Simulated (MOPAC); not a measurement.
# Frequency calculation of CH5BFIn (part 1 of 2)

- system: CH5BFIn, SMILES [BH2][InH][CH2]F
- method: PM6-DH2X, closed shell, dispersion DH2X (MOPAC 23.2.5)

The geometry was optimised with PM6-DH2X.

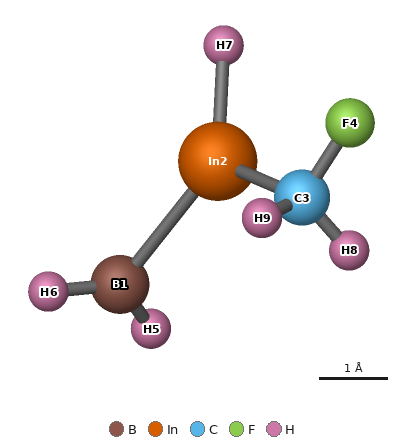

Figure 1. The structure as given in the input (ball-and-stick view, seen at a tilt; atoms are numbered from 1 in the order of the input). Sticks mark near contacts.

### Input file (run.mop)
```
thermo(298,398,100) force pm6-dh2x threads=1 aux(precision=6)

[BH2][InH][CH2]F
B     -1.110236 +1     1.862612 +1    -0.886830 +1
In     0.712634 +1     0.200493 +1    -0.426926 +1
C      0.200051 +1    -1.393556 +1     0.924720 +1
F      1.301745 +1    -2.191003 +1     1.045351 +1
H     -1.816392 +1     1.625193 +1    -1.796262 +1
H     -1.165571 +1     2.790272 +1    -0.166686 +1
H      2.408818 +1     0.223883 +1    -1.128021 +1
H     -0.618739 +1    -1.995896 +1     0.528609 +1
H     -0.052748 +1    -1.004507 +1     1.912135 +1
```

Run as:
```bash
mopac run.mop
```

### Log
```
MOPAC v23.2.5
PM6-DH2X CALCULATION RESULTS

 *  PM6-DH2X   - CORRECT DISPERSION, HALOGEN AND HYDROGEN BOND TERMS USING PM6-DH2X
 *  FORCE      - FORCE CALCULATION SPECIFIED
 *  THREADS=1  - MULTI-THREADING NOT USED
 *  AUX        - OUTPUT AUXILIARY INFORMATION
 *  THERMO     - THERMODYNAMIC QUANTITIES TO BE CALCULATED
thermo(298,398,100) force pm6-dh2x threads=1 aux(precision=6)

 [BH2][InH][CH2]F
   ATOM   CHEMICAL          X               Y               Z
  NUMBER   SYMBOL      (ANGSTROMS)     (ANGSTROMS)     (ANGSTROMS)

     1       B         -1.11023600  *   1.86261200  *  -0.88683000  *
     2      In          0.71263400  *   0.20049300  *  -0.42692600  *
     3       C          0.20005100  *  -1.39355600  *   0.92472000  *
     4       F          1.30174500  *  -2.19100300  *   1.04535100  *
     5       H         -1.81639200  *   1.62519300  *  -1.79626200  *
     6       H         -1.16557100  *   2.79027200  *  -0.16668600  *
     7       H          2.40881800  *   0.22388300  *  -1.12802100  *
     8       H         -0.61873900  *  -1.99589600  *   0.52860900  *
     9       H         -0.05274800  *  -1.00450700  *   1.91213500  *

          CARTESIAN COORDINATES

    NO.       ATOM           X           Y           Z

     1         B         -1.1102      1.8626     -0.8868
     2        In          0.7126      0.2005     -0.4269
     3         C          0.2001     -1.3936      0.9247
     4         F          1.3017     -2.1910      1.0454
     5         H         -1.8164      1.6252     -1.7963
     6         H         -1.1656      2.7903     -0.1667
     7         H          2.4088      0.2239     -1.1280
     8         H         -0.6187     -1.9959      0.5286
     9         H         -0.0527     -1.0045      1.9121

           Empirical Formula: C H5 B In F  =     9 atoms

      MOLECULAR POINT GROUP   :   Cs

      RHF CALCULATION, NO. OF DOUBLY OCCUPIED LEVELS = 11

          *********************************************
          *                                           *
          *                 WARNING                   *
          *                                           *
          *********************************************

          Dispersion parameters missing for Indium

          *********************************************
          *                                           *
          *              END OF WARNING               *
          *                                           *
          *********************************************

          HEAT OF FORMATION =      82.362291 KCALS/MOLE

          CARTESIAN COORDINATE DERIVATIVES

   NUMBER  ATOM         X            Y            Z

     1       B     -0.007402    -0.002897     0.039804
     2      In      0.004410     0.008629    -0.021778
     3       C      0.002193    -0.025736     0.022375
     4       F      0.008081     0.024391     0.006288
     5       H      0.012571    -0.000683    -0.022362
     6       H     -0.006574     0.005615    -0.010610
     7       H     -0.007932    -0.002738     0.009205
     8       H      0.002833    -0.008985    -0.019515
     9       H     -0.008177     0.002408    -0.003404

 DIPOLE           X         Y         Z       TOTAL
 POINT-CHG.    -3.637    -2.068    -0.009     4.184
 HYBRID         0.939     1.118     0.001     1.460
 SUM           -2.698    -0.950    -0.008     2.860

          GRADIENT NORM =   0.07509

          MOLECULAR WEIGHT =  161.68

          ROTATIONAL CONSTANTS IN CM(-1)

          A =    0.36662143   B =    0.06699948   C =    0.05815493

           PRINCIPAL MOMENTS OF INERTIA IN UNITS OF 10**(-40)*GRAM-CM**2

          A =       76.3533   B =      417.8055   C =      481.3479

          ORIENTATION OF MOLECULE IN FORCE CALCULATION

    NO.       ATOM         X         Y         Z

     1          B      -2.6562   -0.3706   -0.0007
     2         In      -0.1468   -0.3706   -0.0007
     3          C       0.7844    1.5694   -0.0007
     4          F       2.1350    1.3693    0.0058
     5          H      -3.1786   -0.3718    1.0524
     6          H      -3.1789   -0.3656   -1.0539
     7          H       0.9413   -1.8488    0.0001
     8          H       0.5160    2.1335    0.8936
     9          H       0.5240    2.1295   -0.9001

    FIRST DERIVATIVES WILL BE USED IN THE CALCULATION OF SECOND DERIVATIVES

          ESTIMATED TIME TO COMPLETE CALCULATION =        0.00 SECONDS

    FOR POINT-GROUP Cs   THERE ARE   2 UNIQUE SYMMETRY FUNCTIONS.

 STEP:   1 TIME =     0.00 SECS, INTEGRAL =      0.00 TIME LEFT: 172800.00
 STEP:   2 TIME =     0.00 SECS, INTEGRAL =      0.00 TIME LEFT: 172800.00
 STEP:   3 TIME =     0.00 SECS, INTEGRAL =      0.01 TIME LEFT: 172799.99
 STEP:   4 TIME =     0.00 SECS, INTEGRAL =      0.01 TIME LEFT: 172799.99
 STEP:   5 TIME =     0.00 SECS, INTEGRAL =      0.01 TIME LEFT: 172799.99
 STEP:   6 TIME =     0.00 SECS, INTEGRAL =      0.01 TIME LEFT: 172799.99
 STEP:   7 TIME =     0.00 SECS, INTEGRAL =      0.02 TIME LEFT: 172799.98
 STEP:   8 TIME =     0.00 SECS, INTEGRAL =      0.02 TIME LEFT: 172799.98
 STEP:   9 TIME =     0.00 SECS, INTEGRAL =      0.02 TIME LEFT: 172799.98
 STEP:  10 TIME =     0.00 SECS, INTEGRAL =      0.02 TIME LEFT: 172799.98
 STEP:  11 TIME =     0.00 SECS, INTEGRAL =      0.02 TIME LEFT: 172799.98
 STEP:  12 TIME =     0.00 SECS, INTEGRAL =      0.02 TIME LEFT: 172799.98
 STEP:  13 TIME =     0.00 SECS, INTEGRAL =      0.02 TIME LEFT: 172799.98
 STEP:  14 TIME =     0.00 SECS, INTEGRAL =      0.02 TIME LEFT: 172799.98
 STEP:  15 TIME =     0.00 SECS, INTEGRAL =      0.02 TIME LEFT: 172799.98
 STEP:  16                       INTEGRAL =      0.02 TIME LEFT: 172799.98
 STEP:  17                       INTEGRAL =      0.02 TIME LEFT: 172799.98
 STEP:  18                       INTEGRAL =      0.02 TIME LEFT: 172799.98
 STEP:  19 TIME =     0.00 SECS, INTEGRAL =      0.03 TIME LEFT: 172799.97
 STEP:  20 TIME =     0.00 SECS, INTEGRAL =      0.03 TIME LEFT: 172799.97
 STEP:  21 TIME =     0.00 SECS, INTEGRAL =      0.03 TIME LEFT: 172799.97
 STEP:  22 TIME =     0.00 SECS, INTEGRAL =      0.03 TIME LEFT: 172799.97
 STEP:  23 TIME =     0.00 SECS, INTEGRAL =      0.04 TIME LEFT: 172799.96
 STEP:  24 TIME =     0.00 SECS, INTEGRAL =      0.04 TIME LEFT: 172799.96
 STEP:  25                       INTEGRAL =      0.04 TIME LEFT: 172799.96
 STEP:  26                       INTEGRAL =      0.04 TIME LEFT: 172799.96
 STEP:  27                       INTEGRAL =      0.04 TIME LEFT: 172799.96

(To convert to Hartree/Bohr^2, multiply by (10^(-21) x N x a0^2)/(4.184 x 627.51) =  0.0642)

           FORCE MATRIX IN MILLIDYNES/ANGSTROM

                  B  1      In  2       C  3       F  4       H  5       H  6
 ------------------------------------------------------------------------------
     B    1   8.485314
    In    2   1.516988   6.528718
     C    3   0.074566   2.226722  10.771965
     F    4   0.041150   0.453245   5.912233   7.193067
     H    5   4.546718   0.150023   0.016123   0.014905   4.632611
     H    6   4.545657   0.149583   0.015798   0.014901   0.267505   4.632611
     H    7   0.087213   3.885269   0.106312   0.014173   0.022760   0.022824
     H    8   0.018658   0.338742   3.516148   0.754240   0.006443   0.006318
     H    9   0.018913   0.338799   3.515891   0.752167   0.006328   0.006543

                  H  7       H  8       H  9
 ------------------------------------------
     H    7   3.885505
     H    8   0.017039   4.194079
     H    9   0.016751   0.446744   4.194079

          HEAT OF FORMATION =      82.362291 KCALS/MOLE

          ZERO POINT ENERGY      34.279 KCAL/MOL

         NOTE: SYSTEM IS NOT A GROUND STATE, THEREFORE ZERO POINT
         ENERGY IS NOT MEANINGFULL. ZERO POINT ENERGY PRINTED
         DOES NOT INCLUDE THE  1 IMAGINARY FREQUENCIES

           NORMAL COORDINATE ANALYSIS (Total motion = 1 Angstrom)

   Root No.       1         2         3         4         5         6         7         8

                 1 A"      2 A"      1 A'      2 A'      3 A"      3 A'      4 A'      4 A"

                 -26.4      70.8      85.5     228.0     326.1     446.2     480.1     559.8

           1   -0.0001    0.0000    0.0116   -0.0430   -0.0000   -0.0901    0.1812   -0.0001
           2   -0.0000    0.0001    0.1715   -0.0322   -0.0000    0.0062    0.0035   -0.0000
           3    0.0659   -0.0285    0.0003    0.0000    0.0174   -0.0000    0.0001    0.0590
           4    0.0000    0.0000    0.0123   -0.0326    0.0000   -0.0000   -0.0255    0.0000
           5    0.0000   -0.0000   -0.0316   -0.0188    0.0000   -0.0069   -0.0022    0.0000
           6   -0.0118    0.0020   -0.0001   -0.0001   -0.0108   -0.0000   -0.0000   -0.0044
           7    0.0001   -0.0001   -0.0506    0.1199   -0.0000    0.0149    0.0060   -0.0000
           8    0.0000   -0.0000   -0.0004   -0.0529   -0.0000    0.0137   -0.0105    0.0000
           9   -0.0496    0.0557    0.0001    0.0003    0.0136    0.0000   -0.0000   -0.0065
          10   -0.0001    0.0000   -0.0410    0.1538   -0.0000    0.0193    0.0109   -0.0000
          11   -0.0001    0.0001    0.0733    0.1858   -0.0000    0.0040    0.0067    0.0000
          12    0.0680   -0.0389    0.0001    0.0004    0.0038    0.0000    0.0001    0.0020
          13    0.0329   -0.0124    0.0088   -0.0397    0.0860   -0.0708    0.2147   -0.3480
          14    0.2449    0.2998    0.2267   -0.0507   -0.0240    0.0378    0.0172   -0.0035
          15    0.0825   -0.0345   -0.0005    0.0015    0.0609    0.0092    0.0135   -0.1160
          16   -0.0331    0.0125    0.0086   -0.0398   -0.0861   -0.0708    0.2148    0.3483
          17   -0.2450   -0.2995    0.2278   -0.0503    0.0239    0.0379    0.0171    0.0036
          18    0.0821   -0.0348    0.0013   -0.0014    0.0607   -0.0092   -0.0133   -0.1153
          19    0.0000   -0.0000   -0.0033   -0.1785   -0.0006    0.5151    0.2437   -0.0001
          20    0.0000   -0.0000   -0.0429   -0.1261   -0.0003    0.3707    0.1959   -0.0000
          21   -0.0191    0.0078   -0.0005   -0.0006    0.5811    0.0007    0.0005    0.0866
          22   -0.0696    0.0540   -0.0798    0.0504    0.0002    0.0279    0.0072   -0.0072
          23    0.0493   -0.0551   -0.0135   -0.0803   -0.0584    0.0182   -0.0095   -0.0478
          24   -0.1012    0.1066   -0.0001    0.0009    0.0526   -0.0014   -0.0004    0.0240
          25    0.0698   -0.0543   -0.0798    0.0503   -0.0003    0.0278    0.0073    0.0071
          26   -0.0492    0.0550   -0.0134   -0.0800    0.0584    0.0182   -0.0096    0.0477
          27   -0.1011    0.1066    0.0003   -0.0002    0.0526    0.0015    0.0004    0.0240

   Root No.       9        10        11        12        13        14        15        16

                 5 A'      5 A"      6 A'      7 A'      6 A"      8 A'      9 A'     10 A'

                 625.4     688.8     868.7     986.9    1110.2    1174.8    1212.6    1301.2

           1    0.0115   -0.0000    0.0008   -0.0778   -0.0000    0.0006   -0.0003    0.0003
           2   -0.0022   -0.0000   -0.1004   -0.0003    0.0000   -0.0006   -0.0006   -0.0005
           3   -0.0001    0.0102   -0.0001   -0.0001    0.0000    0.0001    0.0003    0.0000
           4   -0.0097    0.0000    0.0000    0.0014   -0.0000    0.0005   -0.0004   -0.0005
           5   -0.0252    0.0000    0.0024    0.0003    0.0000   -0.0001   -0.0007   -0.0005
           6    0.0000   -0.0051    0.0000   -0.0000    0.0005   -0.0000   -0.0000   -0.0000
           7    0.0393   -0.0001    0.0002   -0.0012   -0.0000    0.0034    0.1743    0.0998
           8    0.2257   -0.0000   -0.0018   -0.0008   -0.0000   -0.0779    0.0168   -0.0174
           9   -0.0000    0.0777   -0.0000    0.0000    0.0567    0.0000    0.0003    0.0001
          10    0.0166   -0.0000    0.0012   -0.0021    0.0000   -0.0369   -0.1251   -0.0266
          11   -0.0124    0.0000    0.0001   -0.0004   -0.0000    0.0199    0.0194   -0.0049
          12   -0.0001   -0.0121    0.0000    0.0000   -0.0308   -0.0001   -0.0002   -0.0001
          13    0.0123   -0.0409   -0.0020    0.3774    0.0000   -0.0040    0.0003   -0.0010
          14    0.0085    0.0018    0.4246    0.0010   -0.0002    0.0017    0.0008    0.0015
          15    0.0001   -0.0102   -0.0010    0.2172    0.0000   -0.0023    0.0006   -0.0006
          16    0.0125    0.0409   -0.0020    0.3778   -0.0000   -0.0041    0.0001   -0.0010
          17    0.0082   -0.0018    0.4246    0.0013    0.0002    0.0018    0.0011    0.0015
          18   -0.0004   -0.0101    0.0015   -0.2164    0.0000    0.0026    0.0001    0.0007
          19   -0.0835   -0.0001   -0.0306   -0.0318   -0.0000   -0.0044    0.0132    0.0070
          20   -0.0805   -0.0000   -0.0196   -0.0221   -0.0000   -0.0037    0.0087    0.0050
          21    0.0002    0.0725   -0.0000   -0.0001   -0.0044   -0.0002   -0.0003   -0.0000
          22    0.1303    0.0615   -0.0010    0.0005   -0.4458    0.2999    0.1601   -0.3166
          23    0.2510    0.3374   -0.0039    0.0024   -0.0363    0.2887   -0.2487    0.1745
          24   -0.0028   -0.1361    0.0014   -0.0029   -0.0751   -0.1133    0.1670   -0.2308
          25    0.1304   -0.0613   -0.0010    0.0005    0.4460    0.2995    0.1602   -0.3171
          26    0.2508   -0.3372   -0.0039    0.0024    0.0364    0.2887   -0.2482    0.1742
          27    0.0028   -0.1367   -0.0014    0.0030   -0.0742    0.1145   -0.1665    0.2304

   Root No.      17        18        19        20        21

                11 A'      7 A"     12 A'     13 A'      8 A"

                2568.3    2686.0    2738.7    2844.6    2975.8

           1   -0.0001    0.0000   -0.0001   -0.0387    0.0001
           2    0.0001   -0.0000   -0.0001    0.0001    0.0000
           3    0.0000    0.0000    0.0001   -0.0001   -0.0768
           4    0.0051    0.0000    0.0001    0.0001    0.0000
           5   -0.0070   -0.0000    0.0003    0.0000   -0.0000
           6   -0.0000   -0.0001   -0.0000    0.0000    0.0000
           7    0.0002    0.0001   -0.0167    0.0001   -0.0000
           8    0.0003    0.0000    0.0340   -0.0003    0.0000
           9    0.0000   -0.0588    0.0001   -0.0001   -0.0001
          10   -0.0000   -0.0000   -0.0027   -0.0000   -0.0000
          11   -0.0000    0.0000    0.0014    0.0000    0.0000
          12    0.0000   -0.0017   -0.0000   -0.0000   -0.0000
          13   -0.0007    0.0000    0.0007    0.2040   -0.2072
          14   -0.0004   -0.0001    0.0000    0.0004   -0.0003
          15   -0.0024    0.0001   -0.0044   -0.4291    0.4121
          16   -0.0007   -0.0000    0.0006    0.2031    0.2063
          17   -0.0003    0.0001    0.0002   -0.0002   -0.0002
          18    0.0025    0.0001    0.0047    0.4294    0.4126
          19   -0.5826    0.0000   -0.0010    0.0003    0.0000
          20    0.7943    0.0000   -0.0010   -0.0022    0.0000
          21   -0.0002   -0.0001   -0.0002    0.0001   -0.0004
          22    0.0003   -0.1272    0.1215   -0.0013   -0.0000
          23   -0.0001    0.2541   -0.2302    0.0020   -0.0000
          24   -0.0002    0.3737   -0.3961    0.0035   -0.0001
          25    0.0003    0.1264    0.1206   -0.0012   -0.0000
          26   -0.0001   -0.2545   -0.2305    0.0019    0.0001
          27    0.0003    0.3737    0.3963   -0.0037   -0.0001

           MASS-WEIGHTED COORDINATE ANALYSIS (NORMAL COORDINATES)

   Root No.       1         2         3         4         5         6         7         8

                 1 A"      2 A"      1 A'      2 A'      3 A"      3 A'      4 A'      4 A"

                 -26.4      70.8      85.5     228.0     326.1     446.2     480.1     559.8

           1   -0.0004    0.0002    0.0445   -0.1125   -0.0001   -0.4081    0.7518   -0.0003
           2   -0.0002    0.0007    0.6575   -0.0842   -0.0000    0.0281    0.0147   -0.0003
           3    0.3648   -0.1728    0.0012    0.0001    0.0908   -0.0002    0.0003    0.3401
           4    0.0002    0.0001    0.1532   -0.2776    0.0002   -0.0005   -0.3451    0.0001
           5    0.0002   -0.0003   -0.3950   -0.1600    0.0001   -0.1021   -0.0297    0.0000
           6   -0.2122    0.0389   -0.0008   -0.0009   -0.1838   -0.0001   -0.0003   -0.0818
           7    0.0003   -0.0005   -0.2045    0.3307   -0.0001    0.0713    0.0262   -0.0000
           8    0.0002   -0.0002   -0.0018   -0.1459   -0.0001    0.0655   -0.0457    0.0000
           9   -0.2897    0.3560    0.0004    0.0009    0.0751    0.0002   -0.0001   -0.0397
          10   -0.0005    0.0002   -0.2083    0.5334   -0.0000    0.1158    0.0599   -0.0001
          11   -0.0004    0.0004    0.3728    0.6443   -0.0001    0.0240    0.0367    0.0001
          12    0.4989   -0.3130    0.0006    0.0013    0.0265    0.0001    0.0004    0.0154
          13    0.0556   -0.0230    0.0103   -0.0317    0.1373   -0.0978    0.2719   -0.6128
          14    0.4140    0.5551    0.2653   -0.0405   -0.0382    0.0523    0.0217   -0.0062
          15    0.1395   -0.0638   -0.0006    0.0012    0.0972    0.0128    0.0171   -0.2042
          16   -0.0559    0.0232    0.0101   -0.0318   -0.1375   -0.0979    0.2721    0.6132
          17   -0.4142   -0.5546    0.2666   -0.0402    0.0382    0.0524    0.0217    0.0064
          18    0.1389   -0.0644    0.0015   -0.0011    0.0969   -0.0127   -0.0169   -0.2029
          19    0.0000   -0.0000   -0.0039   -0.1426   -0.0010    0.7121    0.3087   -0.0001
          20    0.0000   -0.0001   -0.0502   -0.1008   -0.0005    0.5124    0.2481   -0.0001
          21   -0.0323    0.0144   -0.0005   -0.0005    0.9277    0.0009    0.0006    0.1524
          22   -0.1177    0.1000   -0.0934    0.0403    0.0003    0.0385    0.0091   -0.0126
          23    0.0833   -0.1020   -0.0159   -0.0642   -0.0933    0.0251   -0.0121   -0.0841
          24   -0.1710    0.1974   -0.0001    0.0007    0.0839   -0.0019   -0.0006    0.0422
          25    0.1181   -0.1005   -0.0934    0.0402   -0.0004    0.0385    0.0093    0.0125
          26   -0.0831    0.1018   -0.0156   -0.0639    0.0932    0.0252   -0.0122    0.0841
          27   -0.1709    0.1973    0.0004   -0.0002    0.0840    0.0021    0.0005    0.0423

   Root No.       9        10        11        12        13        14        15        16

                 5 A'      5 A"      6 A'      7 A'      6 A"      8 A'      9 A'     10 A'

                 625.4     688.8     868.7     986.9    1110.2    1174.8    1212.6    1301.2
```

Timing: the MOPAC run behind this (9 atoms in its input) took 0.08 s of wall time on one thread of Intel Xeon 6975P-C (Granite Rapids). The host was shared with other jobs.
